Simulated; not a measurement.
**Nudged elastic band of GaH3O**

GaH3O, computed with RKS PBE0/def2-SVP.

One setting was made poor on purpose. It belongs to a series of runs on one base structure; here: band between the two ends. Figures and captions count atoms from 1; the log counts them from 0 in places.

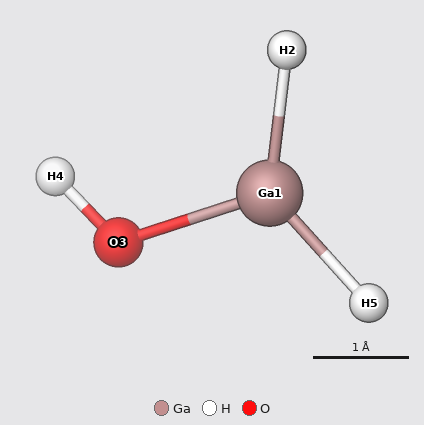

Fig. 1: The input geometry (ball-and-stick view, seen at a tilt; atoms are numbered from 1 in the order of the input). Sticks mark near contacts.

**Key numbers**

- outcome: converged
- highest image above the start: 2.573 eV
- highest image above the end: 1.583 eV
- hardware: 1 thread of Arm Neoverse V2, 24 GiB of memory available, shared host
- wall time: 1.8 min
- peak memory: 0.12 GiB

**Notes**

A deliberately poor setting: loose force. Whether the highest image is a saddle point, and of what order, was not checked.

**Input file**
```yaml
crystal:
  periodic: [false, false, false]
  atoms:
    - { symbol: Ga, position_ang: [0.25592, -0.073812, 0.320811] }
    - { symbol: H, position_ang: [0.23064, -0.024644, 1.887639] }
    - { symbol: O, position_ang: [1.810958, -0.43014, -0.481892] }
    - { symbol: H, position_ang: [2.555214, -0.573821, 0.111491] }
    - { symbol: H, position_ang: [-0.918031, 0.150517, -0.679548] }
basis:
  gaussian: { orbitals: def2-SVP }
hamiltonian:
  xc: pbe0
neb:
  order_check: false
  images: 9
  f_tol: 0.2
  max_iterations: 60
  final_atoms:
    - { symbol: Ga, position_ang: [-0.80729844, 0.303471, 0.26958449] }
    - { symbol: H, position_ang: [1.76002884, -0.37104071, 1.52535099] }
    - { symbol: O, position_ang: [1.43831941, -0.10069434, 0.65770817] }
    - { symbol: H, position_ang: [1.88345506, -0.65169984, 0.00321072] }
    - { symbol: H, position_ang: [-0.33980387, -0.13193611, -1.29735338] }
  initial_path:
    images:
      - { positions_ang: [[0.25592, -0.073812, 0.320811], [0.23064, -0.024644, 1.887639], [1.810958, -0.43014, -0.481892], [2.555214, -0.573821, 0.111491], [-0.918031, 0.150517, -0.679548]] }
      - { positions_ang: [[0.20501172, -0.05767347, 0.256865], [0.39198481, -0.04754377, 1.79586565], [1.83875954, -0.34122003, -0.30459116], [2.50051355, -0.63965737, 0.11786415], [-1.00156862, 0.13419463, -0.70750264]] }
      - { positions_ang: [[0.15410344, -0.04153495, 0.192919], [0.55332963, -0.07044354, 1.7040923], [1.86656109, -0.25230005, -0.12729033], [2.4458131, -0.70549373, 0.12423731], [-1.08510625, 0.11787227, -0.73545729]] }
      - { positions_ang: [[0.10319516, -0.02539642, 0.12897301], [0.71467444, -0.09334331, 1.61231895], [1.89436263, -0.16338008, 0.05001051], [2.39111265, -0.7713301, 0.13061046], [-1.16864387, 0.1015499, -0.76341193]] }
      - { positions_ang: [[0.05228688, -0.0092579, 0.06502701], [0.87601925, -0.11624307, 1.5205456], [1.92216417, -0.0744601, 0.22731135], [2.33641219, -0.83716646, 0.13698361], [-1.2521815, 0.08522754, -0.79136657]] }
      - { positions_ang: [[0.0013786, 0.00688063, 0.00108101], [1.03736407, -0.13914284, 1.42877225], [1.94996571, 0.01445987, 0.40461219], [2.28171174, -0.90300283, 0.14335677], [-1.33571912, 0.06890517, -0.81932121]] }
      - { positions_ang: [[-0.16035681, 0.0661987, 0.05478171], [1.18189702, -0.18552242, 1.448088], [1.84763645, -0.00857097, 0.45523138], [2.20206041, -0.85274223, 0.11532756], [-1.13653607, 0.02873692, -0.91492765]] }
      - { positions_ang: [[-0.32209222, 0.12551678, 0.1084824], [1.32642998, -0.23190199, 1.46740375], [1.74530719, -0.03160181, 0.50585058], [2.12240907, -0.80248164, 0.08729835], [-0.93735302, -0.01143134, -1.01053408]] }
      - { positions_ang: [[-0.48382763, 0.18483485, 0.1621831], [1.47096293, -0.27828156, 1.4867195], [1.64297793, -0.05463265, 0.55646978], [2.04275773, -0.75222104, 0.05926914], [-0.73816997, -0.0515996, -1.10614051]] }
      - { positions_ang: [[-0.64556303, 0.24415293, 0.2158838], [1.61549589, -0.32466113, 1.50603525], [1.54064867, -0.0776635, 0.60708897], [1.96310639, -0.70196044, 0.03123993], [-0.53898692, -0.09176785, -1.20174694]] }
      - { positions_ang: [[-0.80729844, 0.303471, 0.26958449], [1.76002884, -0.37104071, 1.52535099], [1.43831941, -0.10069434, 0.65770817], [1.88345506, -0.65169984, 0.00321072], [-0.33980387, -0.13193611, -1.29735338]] }
```

Run as:
```bash
dft run input.yaml --threads 1 --pin off --max-ram 2048MiB --backend cpu --events-out ev --progress --plain --runs-dir out
```

**Log**
```
Engine: dft, aarch64-unknown-linux-gnu
Functional definition: PBE0
  parameter a = 0.25
  parameter kappa = 0.804
  parameter beta = 0.06672455060314922
  exchange = (1 - a)*pbe_x(kappa = kappa, mu = beta*pi^2/3) + a*exact_x
  correlation = pbe_c(beta = beta)
644 factors; integrals over basis functions are off by at most 2.4e-4 eV
mean field evaluation 1: about -54451.7180 eV, gradient 5.3e1 eV
mean field evaluation 2: about -54424.0365 eV, gradient 1.2e2 eV
mean field evaluation 4: about -54456.5990 eV, gradient 5.7e0 eV
mean field evaluation 8: about -54456.6324 eV, gradient 1.4e-2 eV
mean field -54456.63240771 eV, -2001.2443289523 hartree, gradient 2.4e-5 eV, S^2 0.000000; 0 other end points of the search recorded, 0 dependent functions left out
the calculation of the forces begins
reference -54456.63243361 eV, -2001.2443299040 hartree; 21, 21 occupied and 40, 40 virtual orbitals, 644 factors
647 factors; integrals over basis functions are off by at most 9.2e-4 eV
mean field evaluation 16: about -54449.1171 eV, gradient 6.1e1 eV
mean field -54455.64310061 eV, -2001.2079725868 hartree, gradient 1.1e-5 eV, S^2 0.000000; 0 other end points of the search recorded, 0 dependent functions left out
[... from here on the field's lines of each further geometry are left out, up to the last ...]
NEB iter   1: max|band force component| = 1.361e1 eV/Å  barrier→ = 3.5836 eV  barrier← = 2.5943 eV  Δτ_max = 0.1956 Å  (265 SCF iters)
NEB iter   2: max|band force component| = 3.180e0 eV/Å  barrier→ = 2.8639 eV  barrier← = 1.8746 eV  Δτ_max = 0.1963 Å  (258 SCF iters)
NEB iter   3: max|band force component| = 1.441e0 eV/Å  barrier→ = 2.6456 eV  barrier← = 1.6563 eV  Δτ_max = 0.1771 Å  (242 SCF iters)
NEB iter   4: max|band force component| = 5.458e-1 eV/Å  barrier→ = 2.5889 eV  barrier← = 1.5996 eV  Δτ_max = 0.0447 Å  (240 SCF iters)
NEB iter   5: max|band force component| = 3.884e-1 eV/Å  barrier→ = 2.5832 eV  barrier← = 1.5939 eV  CI = image 5  Δτ_max = 0.0756 Å  (223 SCF iters)
NEB iter   6: max|band force component| = 2.835e-1 eV/Å  barrier→ = 2.5897 eV  barrier← = 1.6004 eV  CI = image 5  Δτ_max = 0.0971 Å  (227 SCF iters)
NEB iter   7: max|band force component| = 3.159e-1 eV/Å  barrier→ = 2.5795 eV  barrier← = 1.5902 eV  CI = image 5  Δτ_max = 0.0490 Å  (229 SCF iters)
NEB iter   8: max|band force component| = 2.373e-1 eV/Å  barrier→ = 2.5742 eV  barrier← = 1.5849 eV  CI = image 5  Δτ_max = 0.0968 Å  (224 SCF iters)
the calculation of the forces begins
reference -54455.62412804 eV, -2001.2072753577 hartree; 21, 21 occupied and 40, 40 virtual orbitals, 646 factors
644 factors; integrals over basis functions are off by at most 1.2e-3 eV
mean field -54454.05974619 eV, -2001.1497853852 hartree, gradient 6.2e-5 eV, S^2 0.000000; 1 other end points of the search recorded, 0 dependent functions left out
the calculation of the forces begins
reference -54454.05977138 eV, -2001.1497863108 hartree; 21, 21 occupied and 40, 40 virtual orbitals, 644 factors
NEB iter   9: max|band force component| = 1.585e-1 eV/Å  barrier→ = 2.5727 eV  barrier← = 1.5834 eV  CI = image 5  Δτ_max = 0.0000 Å  (442 SCF iters)
```

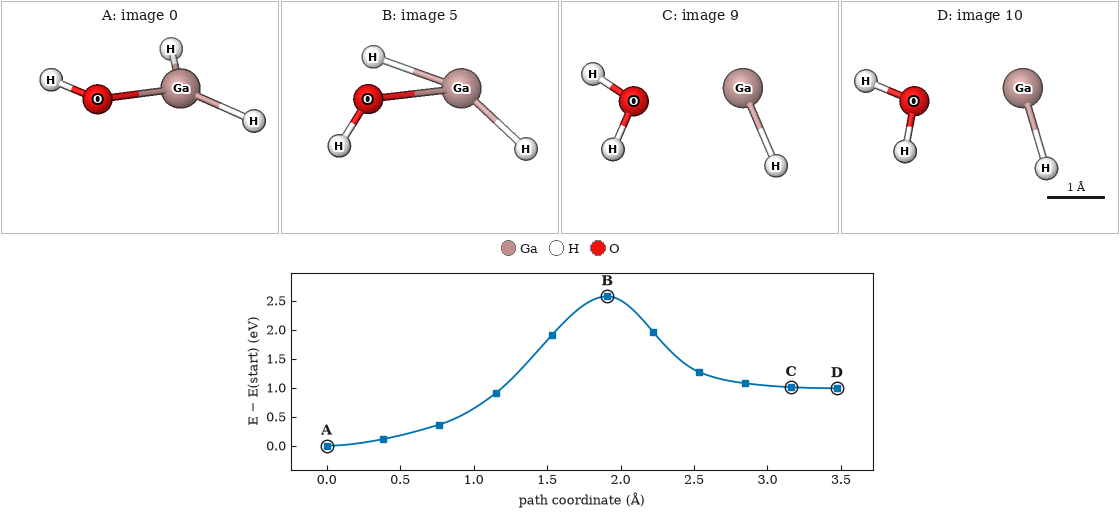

Fig. 2: Images of the last band (counted from 0; ball-and-stick, seen at a tilt) above the energy along the path; the line is a cubic interpolation that uses the forces. The highest image is number 5, 2.573 eV above the start and 1.583 eV above the end (the climbing image); the end lies 0.989 eV above the start. The path is 3.47 Å long. The band converged in 9 iterations.

```
Total energy: -54454.05977138 eV, -2001.1497863108 hartree
Atom 0 at    -0.186420     0.128974     0.416777 Å, force     0.023406     0.004789     0.022246 eV/Å
Atom 1 at     1.026268    -0.117658     1.498651 Å, force     0.011071     0.005173     0.011402 eV/Å
Atom 2 at     1.785469    -0.079212     0.304952 Å, force    -0.056455    -0.006461    -0.003228 eV/Å
Atom 3 at     2.242916    -0.842764    -0.083019 Å, force     0.037843    -0.006674    -0.002730 eV/Å
Atom 4 at    -0.933532    -0.041240    -0.978859 Å, force    -0.015865     0.003173    -0.027690 eV/Å
Dipole moment:    -0.033208    -0.263686    -0.111552 e Å
this run last wrote the band of iteration 9 to [file]
```

**The last band as extended XYZ (Å, eV, eV/Å)**
```
5
Properties=species:S:1:pos:R:3:forces:R:3 image=0 energy=-54456.63241
Ga    0.2559   -0.0738    0.3208    0.0000   0.0004   0.0026
H     0.2306   -0.0246    1.8876    0.0001  -0.0001   0.0028
O     1.8110   -0.4301   -0.4819    0.0146  -0.0035   0.0013
H     2.5552   -0.5738    0.1115   -0.0157   0.0034  -0.0054
H    -0.9180    0.1505   -0.6795    0.0009  -0.0002  -0.0012
5
Properties=species:S:1:pos:R:3:forces:R:3 image=1 energy=-54456.51967
Ga    0.2530   -0.0211    0.3505    0.0565  -0.1376   0.0030
H     0.2141    0.0062    1.9172   -0.1047  -0.0117   0.0068
O     1.8642   -0.1921   -0.3990   -0.1132  -0.1446  -0.3635
H     2.4999   -0.7899   -0.0018    0.1614   0.1363   0.2522
H    -0.8965    0.0450   -0.7084    0.0000   0.1576   0.1015
5
Properties=species:S:1:pos:R:3:forces:R:3 image=2 energy=-54456.26977
Ga    0.2150   -0.0214    0.3532    0.2542  -0.0388   0.0038
H     0.3127    0.0299    1.9055   -0.6056   0.0383   0.2457
O     1.9242   -0.0508   -0.1707    0.1254  -0.0663  -0.5323
H     2.3748   -0.8979   -0.1614    0.1707  -0.0001   0.0132
H    -0.8919   -0.0118   -0.7681    0.0554   0.0669   0.2696
5
Properties=species:S:1:pos:R:3:forces:R:3 image=3 energy=-54455.72545
Ga    0.1122    0.0171    0.3451    0.7105  -0.2625  -0.0979
H     0.5432    0.0119    1.8282   -1.4223   0.3360   0.8368
O     1.8837   -0.0770    0.0712    0.4620  -0.1148  -0.7325
H     2.3107   -0.8796   -0.2266    0.1704  -0.0283  -0.4646
H    -0.9151   -0.0243   -0.8594    0.0794   0.0695   0.4581
5
Properties=species:S:1:pos:R:3:forces:R:3 image=4 energy=-54454.73287
Ga   -0.0225    0.0828    0.3687    1.1525  -0.4032  -0.3214
H     0.7983   -0.0557    1.6817   -1.6374   0.4372   1.3589
O     1.8189   -0.0896    0.1887    0.2659  -0.0269  -0.8498
H     2.2720   -0.8593   -0.1536    0.2514  -0.1149  -0.6268
H    -0.9321   -0.0301   -0.9270   -0.0324   0.1078   0.4391
5
Properties=species:S:1:pos:R:3:forces:R:3 image=5 energy=-54454.05975
Ga   -0.1864    0.1290    0.4168    0.0234   0.0048   0.0222
H     1.0263   -0.1177    1.4987    0.0111   0.0052   0.0114
O     1.7855   -0.0792    0.3050   -0.0565  -0.0065  -0.0032
H     2.2429   -0.8428   -0.0830    0.0378  -0.0067  -0.0027
H    -0.9335   -0.0412   -0.9789   -0.0159   0.0032  -0.0277
5
Properties=species:S:1:pos:R:3:forces:R:3 image=6 energy=-54454.67511
Ga   -0.3366    0.1475    0.4266   -1.4346   0.3492   0.3041
H     1.1883   -0.1865    1.3669    1.9929  -0.3997  -1.4208
O     1.7505   -0.0647    0.4241   -0.3435   0.0597   0.9265
H     2.2266   -0.8126    0.0052   -0.3113   0.0539   0.7052
H    -0.8941   -0.0357   -1.0644    0.0965  -0.0631  -0.5151
5
Properties=species:S:1:pos:R:3:forces:R:3 image=7 energy=-54455.36437
Ga   -0.5380    0.1701    0.4192   -0.7041   0.1478   0.1303
H     1.3580   -0.2595    1.3521    0.7739  -0.1812  -0.1148
O     1.7269   -0.0364    0.4709   -0.0673   0.0748   0.0314
H     2.2035   -0.7963    0.1029   -0.1254  -0.0196   0.2299
H    -0.8157   -0.0299   -1.1867    0.1229  -0.0218  -0.2769
5
Properties=species:S:1:pos:R:3:forces:R:3 image=8 energy=-54455.55691
Ga   -0.6923    0.2064    0.3655   -0.1660   0.0530   0.0400
H     1.5394   -0.2832    1.4483    0.2314  -0.0185   0.0809
O     1.6361   -0.0609    0.5139   -0.1028  -0.0352  -0.0073
H     2.1482   -0.7772    0.1141   -0.0542   0.0241  -0.0233
H    -0.6967   -0.0370   -1.2833    0.0916  -0.0234  -0.0903
5
Properties=species:S:1:pos:R:3:forces:R:3 image=9 energy=-54455.62411
Ga   -0.7691    0.2567    0.3138   -0.0319   0.0223  -0.0050
H     1.6829   -0.2977    1.5119    0.0693  -0.0109   0.0079
O     1.5151   -0.1045    0.5825   -0.0500  -0.0136   0.0179
H     2.0330   -0.7379    0.0696   -0.0410   0.0235  -0.0247
H    -0.5272   -0.0685   -1.3193    0.0537  -0.0214   0.0038
5
Properties=species:S:1:pos:R:3:forces:R:3 image=10 energy=-54455.64310
Ga   -0.8073    0.3035    0.2696    0.0031  -0.0003  -0.0027
H     1.7600   -0.3710    1.5254    0.0000   0.0033  -0.0091
O     1.4383   -0.1007    0.6577    0.0064  -0.0098   0.0089
H     1.8835   -0.6517    0.0032   -0.0103   0.0077   0.0027
H    -0.3398   -0.1319   -1.2974    0.0008  -0.0010   0.0002
```
